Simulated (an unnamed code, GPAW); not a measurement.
# A Rh chain with an Al atom on top of one atom: relaxation, then transmission at several levels

Aim: the conductance of a Rh chain with an Al atom on top of one atom after relaxation, and whether geometry, basis or functional moves it most.

Program: GPAW 26.7.0 and the unnamed code. Level of theory: unnamed-code plane waves; relaxation of the junction with the lead ends held, in the first sound run; inputs show where later runs differ. Results are calculated unless marked as measured.

**1. The structure**

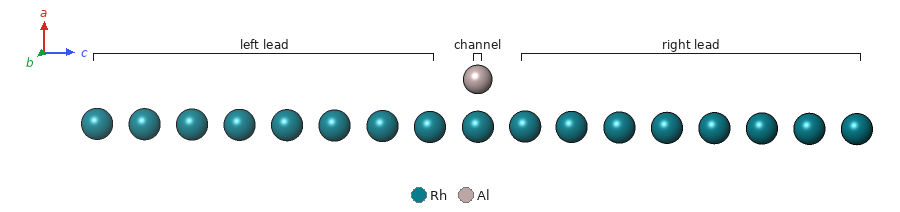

The cell as given, from the side, with the c axis across the page (rhodium blue, aluminium light grey).

The cell holds 18 atoms: 17 Rh and 1 Al. Cell: a = 9.000 Å, b = 9.000 Å, c = 39.100 Å, α = 90.0°, β = 90.0°, γ = 90.0°. Regions: left lead, 8 atoms (8 Rh); channel, 2 atoms (1 Rh and 1 Al); right lead, 8 atoms (8 Rh). Vacuum lies along a and b. The structure is stacked along c, and the current runs across the ab planes.

**2. Relaxing the atoms**

Transmission follows bond lengths closely, so the atoms between the held lead ends are relaxed first, from a slightly shaken start that lets symmetry break.

input.yaml reads:

```yaml
crystal:
  lattice:
    - [9.0, 0.0, 0.0]
    - [0.0, 9.0, 0.0]
    - [0.0, 0.0, 39.1]
  atoms:
    - { symbol: Rh, position: [0.5, 0.5, 0.0294117647] }
    - { symbol: Rh, position: [0.5, 0.5, 0.0882352941] }
    - { symbol: Rh, position: [0.5, 0.5, 0.1470588235] }
    - { symbol: Rh, position: [0.5, 0.5, 0.2058823529] }
    - { symbol: Rh, position: [0.5, 0.5, 0.2647058824] }
    - { symbol: Rh, position: [0.5, 0.5, 0.3235294118] }
    - { symbol: Rh, position: [0.4985588666, 0.4962330108, 0.3828699568] }
    - { symbol: Rh, position: [0.4963072847, 0.5067130519, 0.441885508] }
    - { symbol: Rh, position: [0.4988024569, 0.5019017191, 0.5012365134] }
    - { symbol: Al, position: [0.7527465647, 0.4969224511, 0.5008171921] }
    - { symbol: Rh, position: [0.5017258021, 0.4990681632, 0.5596615331] }
    - { symbol: Rh, position: [0.5016892477, 0.5035874695, 0.6172435557] }
    - { symbol: Rh, position: [0.5, 0.5, 0.6764705882] }
    - { symbol: Rh, position: [0.5, 0.5, 0.7352941176] }
    - { symbol: Rh, position: [0.5, 0.5, 0.7941176471] }
    - { symbol: Rh, position: [0.5, 0.5, 0.8529411765] }
    - { symbol: Rh, position: [0.5, 0.5, 0.9117647059] }
    - { symbol: Rh, position: [0.5, 0.5, 0.9705882353] }
kpoints:
  mp_grid: { grid: [1, 1, 2] }
hamiltonian:
  xc: pbe
scf:
  occupations: { method: fermi_dirac, width: 0.1 }
relax:
  f_tol: 0.03
  max_steps: 80
  constraints: [{ sites: [0, 1, 2, 3, 4, 5, 12, 13, 14, 15, 16, 17] }]
```

The run is started by

```sh
$ dft run input.yaml --threads 4 --pin off --max-ram 8192MiB --backend cpu --events-out ev --progress --plain --runs-dir out
```

Numbers of over 12 decimals in the logs are rounded to 6 here.

Output:

```text
Engine: dft, aarch64-unknown-linux-gnu
Pseudopotentials: kind: paw
Pseudopotential: Rh, paw, valence charge 17, recommended cutoff 420 eV (normal), Rh.paw
Pseudopotential: Al, paw, valence charge 3, recommended cutoff 420 eV (normal), Al.paw
Functional definition: PBE
  parameter kappa = 0.804
  parameter beta = 0.066725
  exchange = pbe_x(kappa = kappa, mu = beta*pi^2/3)
  correlation = pbe_c(beta = beta)
Crystal: 18 atoms, lattice volume = 3167.100 Å³
Basis set: ecut = 420 eV, 61855 PW (Γ), exchange–correlation on 128×128×540 points (8 copies of the dense FFT grid, shifted against one another)
Bands: 176, of which v1, the nominal top of the filled ones, is band 146 counted from 1 (145 counted from 0)
Symmetry: 1 space group operations
Space group: P1 (ITA 1), of the structure as read, at distance tolerance 1.5e-4 Å
k-points: 2
Non-local potential: Rh, projectors of the file, l = 0: 3, l = 1: 2, l = 2: 2, l = 3: 1
Non-local potential: Al, projectors of the file, l = 0: 2, l = 1: 2, l = 2: 1
PAW form: soft (Blöchl's): semilocal exchange-correlation on the pseudo side does not see the compensation charge
PAW one-centre angular grid: Rh, 590 points (default); XC on 64 Gauss nodes
PAW one-centre angular grid: Al, 110 points (default); XC on 64 Gauss nodes
Initial density: superposition of atomic densities (neutral atoms: chi_scale 0, normalization atom), corrected by the library's trained network
Initial wavefunctions: pseudopotential atomic-orbital guess
Functional: x = pbe(κ = 0.804, μ = 0.219515), c = pbe(β = 0.066725)
SCF iter   1: F=—  HF=-109332.085910 eV  |F-HF|=—  |Δ(HF+E_count)|=         —  Δρ=1.01e-2  dr2=2.25e1  ethr=1.77e-3  ⟨swp⟩=6.0  Hψ=1303  notcnv=0  defer=3
preconditioner: auto → LDOS  [metal: Δε(μ)=0.046 eV  Ē_g=3.325 eV  σ=0.100 eV  W_gap=0.11  n_scr=330 (ndim 8)  ℏωp=8.2 eV  f_vac=0.744  D(μ)=41.21/eV (n_scr^D=174)  β→1.0]
SCF iter   2: F=—  HF=-109331.866385 eV  |F-HF|=—  |Δ(HF+E_count)|=   2.20e-1  Δρ=7.52e-3  dr2=1.95e0  ethr=1.77e-3  ⟨swp⟩=2.0  Hψ=604  notcnv=0  defer=6
SCF iter   3: F=—  HF=-109331.744166 eV  |F-HF|=—  |Δ(HF+E_count)|=   1.22e-1  Δρ=1.70e-3  dr2=1.21e-1  ethr=6.67e-4  ⟨swp⟩=2.0  Hψ=661  notcnv=0  defer=6
SCF iter   4: F=—  HF=-109331.741389 eV  |F-HF|=—  |Δ(HF+E_count)|=   2.78e-3  Δρ=3.78e-4  dr2=1.12e-2  ethr=4.14e-5  ⟨swp⟩=2.5  Hψ=507  notcnv=0  defer=4
SCF iter   5: F=—  HF=-109331.743881 eV  |F-HF|=—  |Δ(HF+E_count)|=   2.49e-3  Δρ=2.02e-4  dr2=1.82e-3  ethr=3.83e-6  ⟨swp⟩=2.0  Hψ=577  notcnv=0  defer=4
SCF iter   6: F=—  HF=-109331.743910 eV  |F-HF|=—  |Δ(HF+E_count)|=   2.91e-5  Δρ=5.54e-5  dr2=1.85e-4  ethr=6.22e-7  ⟨swp⟩=2.0  Hψ=506  notcnv=0  defer=4
SCF iter   7: F=—  HF=-109331.743971 eV  |F-HF|=—  |Δ(HF+E_count)|=   6.04e-5  Δρ=2.29e-5  dr2=2.92e-5  ethr=6.33e-8  ⟨swp⟩=2.0  Hψ=510  notcnv=0  defer=4
SCF iter   8: F=-109331.744001 eV  HF=-109331.744002 eV  |F-HF|=9.02e-7  |Δ(HF+E_count)|=   3.09e-5  Δρ=7.93e-6  dr2=4.35e-6  ethr=7.71e-9  ⟨swp⟩=4.0  Hψ=1115  notcnv=0
SCF 1 converged in 8 iterations: F = -109331.744001 eV  dr2 = 4.35e-6
  greatest PAW one-centre occupation: 1.000 electrons in one spin orbital (limit 2), on the Rh atom at site 8 (counted from 0), in its partial waves of l = 0
relax step   1: F+E_penalty+E_count = -109331.74400078 eV  Δ(F+E_penalty+E_count) = +0.000e0 eV  max|allowed force component| = 8.117e-1 eV/Å  Δτ_max = 0.0000 Å  (8 SCF iters, dr2 threshold 2.25e-5 eV, accepted)
Initial density: handed on by an earlier stage of this run
Initial wavefunctions: those handed on with the density
iter 1 solved again at ethr=2.28e-4 eV; its pass at ethr=3.10e-3 eV (dr2=6.66e-1 eV) is discarded
SCF iter   1: F=—  HF=-109332.082487 eV  |F-HF|=—  |Δ(HF+E_count)|=         —  Δρ=5.85e-3  dr2=6.74e-1  ethr=2.28e-4  ⟨swp⟩=1.0  Hψ=1367  notcnv=0  defer=2
preconditioner: auto → LDOS  [metal: Δε(μ)=0.098 eV  Ē_g=3.244 eV  σ=0.100 eV  W_gap=0.24  n_scr=330 (ndim 8)  ℏωp=8.2 eV  f_vac=0.759  D(μ)=48.77/eV (n_scr^D=264)  β→1.0]
SCF iter   2: F=—  HF=-109332.021099 eV  |F-HF|=—  |Δ(HF+E_count)|=   6.14e-2  Δρ=3.79e-3  dr2=2.67e-1  ethr=2.28e-4  ⟨swp⟩=2.5  Hψ=683  notcnv=0  defer=2
SCF iter   3: F=—  HF=-109331.979755 eV  |F-HF|=—  |Δ(HF+E_count)|=   4.13e-2  Δρ=1.00e-3  dr2=4.65e-2  ethr=9.14e-5  ⟨swp⟩=2.0  Hψ=745  notcnv=0  defer=2
SCF iter   4: F=—  HF=-109331.977395 eV  |F-HF|=—  |Δ(HF+E_count)|=   2.36e-3  Δρ=2.62e-4  dr2=3.80e-3  ethr=1.59e-5  ⟨swp⟩=2.0  Hψ=358  notcnv=0  defer=2
SCF iter   5: F=—  HF=-109331.978816 eV  |F-HF|=—  |Δ(HF+E_count)|=   1.42e-3  Δρ=1.29e-4  dr2=1.07e-3  ethr=1.30e-6  ⟨swp⟩=2.0  Hψ=581  notcnv=0  defer=2
SCF iter   6: F=—  HF=-109331.978941 eV  |F-HF|=—  |Δ(HF+E_count)|=   1.25e-4  Δρ=4.28e-5  dr2=1.15e-4  ethr=3.66e-7  ⟨swp⟩=2.0  Hψ=449  notcnv=0  defer=2
SCF iter   7: F=-109331.978984 eV  HF=-109331.979001 eV  |F-HF|=1.72e-5  |Δ(HF+E_count)|=   5.95e-5  Δρ=1.76e-5  dr2=2.34e-5  ethr=1.41e-8  ⟨swp⟩=3.0  Hψ=1289  notcnv=0
SCF 2 converged in 7 iterations: F = -109331.978984 eV  dr2 = 2.34e-5
relax step   2: F+E_penalty+E_count = -109331.97898364 eV  Δ(F+E_penalty+E_count) = -2.350e-1 eV  max|allowed force component| = 6.565e-1 eV/Å  Δτ_max = 0.1946 Å  (7 SCF iters, dr2 threshold 4.12e-5 eV, accepted)
SCF iter   1: F=—  HF=-109332.379773 eV  |F-HF|=—  |Δ(HF+E_count)|=         —  Δρ=6.80e-3  dr2=9.30e-1  ethr=2.89e-3  ⟨swp⟩=4.5  Hψ=960  notcnv=0  defer=1
preconditioner: auto → LDOS  [metal: Δε(μ)=0.038 eV  Ē_g=3.243 eV  σ=0.100 eV  W_gap=0.09  n_scr=330 (ndim 8)  ℏωp=8.2 eV  f_vac=0.759  D(μ)=47.91/eV (n_scr^D=264)  β→1.0]
SCF iter   2: F=—  HF=-109332.285636 eV  |F-HF|=—  |Δ(HF+E_count)|=   9.41e-2  Δρ=4.25e-3  dr2=3.48e-1  ethr=3.18e-4  ⟨swp⟩=2.5  Hψ=735  notcnv=0  defer=4
SCF iter   3: F=—  HF=-109332.242739 eV  |F-HF|=—  |Δ(HF+E_count)|=   4.29e-2  Δρ=1.25e-3  dr2=9.11e-2  ethr=1.19e-4  ⟨swp⟩=2.0  Hψ=639  notcnv=0  defer=4
SCF iter   4: F=—  HF=-109332.239542 eV  |F-HF|=—  |Δ(HF+E_count)|=   3.20e-3  Δρ=4.40e-4  dr2=1.17e-2  ethr=3.12e-5  ⟨swp⟩=1.5  Hψ=349  notcnv=0  defer=4
SCF iter   5: F=—  HF=-109332.241122 eV  |F-HF|=—  |Δ(HF+E_count)|=   1.58e-3  Δρ=2.41e-4  dr2=3.80e-3  ethr=4.00e-6  ⟨swp⟩=2.0  Hψ=529  notcnv=0  defer=3
SCF iter   6: F=—  HF=-109332.241257 eV  |F-HF|=—  |Δ(HF+E_count)|=   1.35e-4  Δρ=6.84e-5  dr2=3.51e-4  ethr=1.30e-6  ⟨swp⟩=1.5  Hψ=349  notcnv=0  defer=3
SCF iter   7: F=—  HF=-109332.241340 eV  |F-HF|=—  |Δ(HF+E_count)|=   8.30e-5  Δρ=3.32e-5  dr2=5.88e-5  ethr=1.20e-7  ⟨swp⟩=2.0  Hψ=500  notcnv=0  defer=3
SCF iter   8: F=-109332.241332 eV  HF=-109332.241337 eV  |F-HF|=4.91e-6  |Δ(HF+E_count)|=   2.81e-6  Δρ=1.04e-5  dr2=8.34e-6  ethr=9.22e-9  ⟨swp⟩=4.0  Hψ=1089  notcnv=0
SCF 3 converged in 8 iterations: F = -109332.241332 eV  dr2 = 8.34e-6
relax step   3: F+E_penalty+E_count = -109332.24133183 eV  Δ(F+E_penalty+E_count) = -2.623e-1 eV  max|allowed force component| = 6.430e-1 eV/Å  Δτ_max = 0.1958 Å  (8 SCF iters, dr2 threshold 2.69e-5 eV, accepted)
[... from here on, the SCF cycles and remarks between the steps are left out ...]
relax step   4: F+E_penalty+E_count = -109332.50694255 eV  Δ(F+E_penalty+E_count) = -2.656e-1 eV  max|allowed force component| = 8.707e-1 eV/Å  Δτ_max = 0.1953 Å  (8 SCF iters, dr2 threshold 1.00e-4 eV, accepted)
relax step   5: F+E_penalty+E_count = -109332.69417185 eV  Δ(F+E_penalty+E_count) = -1.872e-1 eV  max|allowed force component| = 4.377e-1 eV/Å  Δτ_max = 0.1949 Å  (8 SCF iters, dr2 threshold 1.00e-4 eV, accepted)
relax step   6: F+E_penalty+E_count = -109332.75984145 eV  Δ(F+E_penalty+E_count) = -6.567e-2 eV  max|allowed force component| = 1.815e-1 eV/Å  Δτ_max = 0.2000 Å  (8 SCF iters, dr2 threshold 4.84e-5 eV, accepted)
relax step   7: F+E_penalty+E_count = -109332.78212329 eV  Δ(F+E_penalty+E_count) = -2.228e-2 eV  max|allowed force component| = 2.052e-1 eV/Å  Δτ_max = 0.1946 Å  (9 SCF iters, dr2 threshold 5.66e-6 eV, accepted)
relax step   8: F+E_penalty+E_count = -109332.79527771 eV  Δ(F+E_penalty+E_count) = -1.315e-2 eV  max|allowed force component| = 2.550e-2 eV/Å  Δτ_max = 0.1938 Å  (9 SCF iters, dr2 threshold 7.23e-6 eV, accepted)
relax step   9: F+E_penalty+E_count = -109332.79528049 eV  Δ(F+E_penalty+E_count) = -2.776e-6 eV  max|allowed force component| = 2.573e-2 eV/Å  Δτ_max = 0.0000 Å  (4 SCF iters, accepted)
relax step  10: F+E_penalty+E_count = -109332.79659052 eV  Δ(F+E_penalty+E_count) = -1.310e-3 eV  max|allowed force component| = 3.041e-2 eV/Å  Δτ_max = 0.0757 Å  (10 SCF iters, accepted)
relax step  11: F+E_penalty+E_count = -109332.79667134 eV  Δ(F+E_penalty+E_count) = -8.082e-5 eV  max|allowed force component| = 1.685e-2 eV/Å  Δτ_max = 0.0105 Å  (7 SCF iters, dr2 threshold 9.25e-7 eV, accepted)
iter 1 solved again at ethr=1.88e-10 eV; its pass at ethr=3.10e-3 eV (dr2=5.50e-7 eV) is discarded
SCF iter   1: F=—  HF=-109332.796436 eV  |F-HF|=—  |Δ(HF+E_count)|=         —  Δρ=3.09e-6  dr2=5.55e-7  ethr=1.88e-10  ⟨swp⟩=1.0  Hψ=828  notcnv=0  defer=4
preconditioner: auto → LDOS  [metal: Δε(μ)=0.013 eV  Ē_g=3.167 eV  σ=0.100 eV  W_gap=0.03  n_scr=330 (ndim 8)  ℏωp=8.2 eV  f_vac=0.760  D(μ)=50.76/eV (n_scr^D=288)  β→1.0]
SCF iter   2: F=—  HF=-109332.796672 eV  |F-HF|=—  |Δ(HF+E_count)|=   2.35e-4  Δρ=2.23e-6  dr2=1.59e-7  ethr=1.88e-10  ⟨swp⟩=3.0  Hψ=626  notcnv=0  defer=4
SCF iter   3: F=-109332.796672 eV  HF=-109332.796672 eV  |F-HF|=1.94e-8  |Δ(HF+E_count)|=   6.36e-9  Δρ=1.34e-6  dr2=7.12e-8  ethr=3.42e-11  ⟨swp⟩=4.0  Hψ=1117  notcnv=0
SCF 12 converged in 3 iterations: F = -109332.796672 eV  dr2 = 7.12e-8
relax step  12: F+E_penalty+E_count = -109332.79667177 eV  Δ(F+E_penalty+E_count) = -4.311e-7 eV  max|allowed force component| = 1.693e-2 eV/Å  Δτ_max = 0.0000 Å  (3 SCF iters, accepted)
SCF converged after 3 iterations
Free energy (F): -109332.796672 eV
Harris-Foulkes:  -109332.796672 eV  (|F-HF|=1.94e-8)
Internal energy: -109331.125768 eV  (E = F + TS)
E sigma→0 (E₀):  -109331.961220 eV
Entropy (-TS):   -1.670903 eV (-92.828 meV/atom)
Fermi energy:    -3.076381 eV
--- Per-component energies (eV) ---
  E_band       = -8443.033781
  E_kinetic    = 9754.018231
  E_local      = -100636.033838  (includes V_loc(G=0)·N_el)
  E_nonlocal   = 6140.873271
  E_hartree    = 42825.114095
  E_xc         = -3745.329700
  E_vxc        = -4669.817319  (∫ρ·V_xc dr)
  E_paw        = -61488.715534  (= ΣΔE_a)
  E_vpaw       = -4682.325786  (= ΣTr[D̂ρ^β])
  E_aug_tail   = 0.015122  (compensation charges beyond the density's cutoff)
  E_ewald      = -2181.067415
  E_smearing   = -1.670903  (= −TS)
  E_closure    = -0.000000  (closes the sum)
  Σ components = -109332.796672   (vs F -109332.796672, Δ=0.00e0)
--- Forces (eV/Å), atoms counted from 1 ---
  atom   1  Rh    -0.00201556     0.00031164     0.03657351
  atom   2  Rh    -0.00110386    -0.00113977     0.05541903
  atom   3  Rh     0.00168856     0.00211121    -0.10999891
  atom   4  Rh    -0.01179507     0.00330602     0.01258861
  atom   5  Rh     0.05572443    -0.01866002     0.12923670
  atom   6  Rh    -0.04354478     0.01459337     0.38382568
  atom   7  Rh     0.00136565     0.00139691     0.00292060
  atom   8  Rh    -0.00719405    -0.00319790    -0.00597860
  atom   9  Rh     0.01692589     0.00242516    -0.00147575
  atom  10  Al    -0.00381250    -0.00105923     0.00172142
  atom  11  Rh    -0.00666285     0.00175588     0.00436450
  atom  12  Rh     0.00045559    -0.00058880    -0.00044068
  atom  13  Rh    -0.04570728    -0.00305405    -0.38611829
  atom  14  Rh     0.05953297     0.00181342    -0.12702110
  atom  15  Rh    -0.01307590    -0.00017423    -0.01349909
  atom  16  Rh     0.00216769    -0.00071107     0.11071242
  atom  17  Rh    -0.00170492     0.00078373    -0.05735484
  atom  18  Rh    -0.00122634     0.00008663    -0.03547491
  max |Σ_I F_I| component: 1.77e-5 eV/Å
--- Relaxed structure (12 steps of the walk, 12 accepted, 0 SCFs on fresh bases) ---
  F+E_penalty+E_count = -109332.79667177 eV   max|allowed force component| = 1.693e-2 eV/Å
  atoms:
    - { symbol: Rh, position: [0.5, 0.5, 0.029412] }
    - { symbol: Rh, position: [0.5, 0.5, 0.088235] }
    - { symbol: Rh, position: [0.5, 0.5, 0.147059] }
    - { symbol: Rh, position: [0.5, 0.5, 0.2058823529] }
    - { symbol: Rh, position: [0.5, 0.5, 0.2647058824] }
    - { symbol: Rh, position: [0.5, 0.5, 0.323529] }
    - { symbol: Rh, position: [0.518290, 0.494083, 0.382794] }
    - { symbol: Rh, position: [0.483998, 0.505189, 0.443389] }
    - { symbol: Rh, position: [0.349468, 0.502738, 0.500009] }
    - { symbol: Al, position: [0.606189, 0.497045, 0.499963] }
    - { symbol: Rh, position: [0.483985, 0.498374, 0.556595] }
    - { symbol: Rh, position: [0.519272, 0.500471, 0.617188] }
    - { symbol: Rh, position: [0.5, 0.5, 0.676471] }
    - { symbol: Rh, position: [0.5, 0.5, 0.735294] }
    - { symbol: Rh, position: [0.5, 0.5, 0.794118] }
    - { symbol: Rh, position: [0.5, 0.5, 0.852941] }
    - { symbol: Rh, position: [0.5, 0.5, 0.911765] }
    - { symbol: Rh, position: [0.5, 0.5, 0.970588] }
```

The job ended after 2.8 min (4 threads of Arm Neoverse V2, shared host; peak memory 4.8 GiB; 11 min of CPU time).

The steps of the relaxation:

| step | energy less that of the first step (eV) | largest force component (eV/Å) |
| --- | --- | --- |
| 1 | 0.0000 | 0.8117 |
| 2 | -0.2350 | 0.6565 |
| 3 | -0.4973 | 0.6430 |
| 4 | -0.7629 | 0.8707 |
| 5 | -0.9502 | 0.4377 |
| 6 | -1.0158 | 0.1815 |
| 7 | -1.0381 | 0.2052 |
| 8 | -1.0513 | 0.0255 |
| 9 | -1.0513 | 0.0257 |
| 10 | -1.0526 | 0.0304 |
| 11 | -1.0527 | 0.0168 |
| 12 | -1.0527 | 0.0169 |

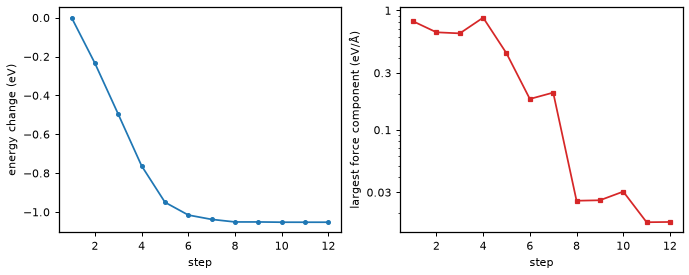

Energy and largest force along the relaxation.

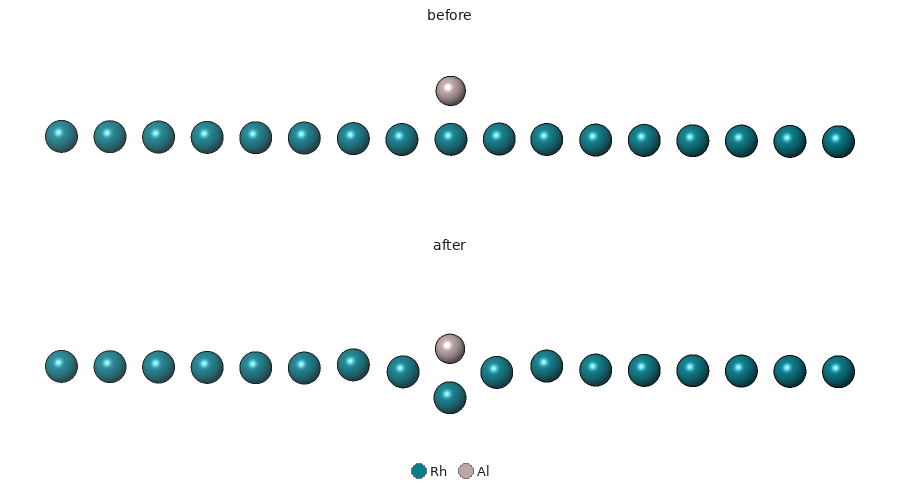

The structure before and after the relaxation, drawn at the same scale.

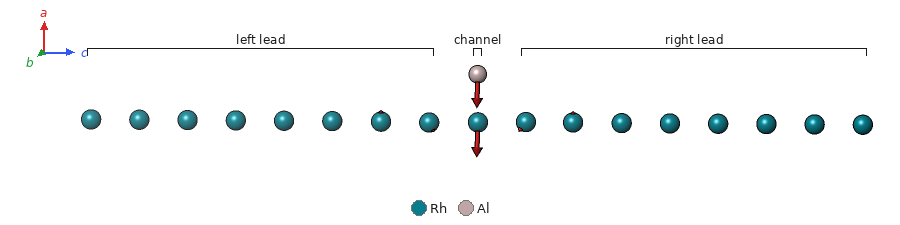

Displacements in the relaxation, scaled; the longest in the cell stands for 1.34 Å.

The atoms that moved most (Å):

| atom | dx | dy | dz | length |
| --- | --- | --- | --- | --- |
| Rh9 | -1.344 | 0.008 | -0.048 | 1.345 |
| Al10 | -1.319 | 0.001 | -0.033 | 1.319 |
| Rh11 | -0.160 | -0.006 | -0.120 | 0.200 |
| Rh7 | 0.178 | -0.019 | -0.003 | 0.179 |
| Rh12 | 0.158 | -0.028 | -0.002 | 0.161 |
| Rh8 | -0.111 | -0.014 | 0.059 | 0.126 |

This step gave:

```yaml
free_energy: -109332.7967 eV
smearing_term_ts: 1.671 eV
symmetry_operations: 1
```

The relaxation lowered the energy of the cell by 1.05 eV.

(Continued in part 2 of 4.)

[Logs are printed without paths, hosts, clocks, repeated set-up lines and the standing remarks that a program may print on its own settings, such as how far it seeks lower states.]

[Hosts, paths, dates, database ids (printed as entryN), source tags and the programs' standing remarks are cut or masked in the printed files.]
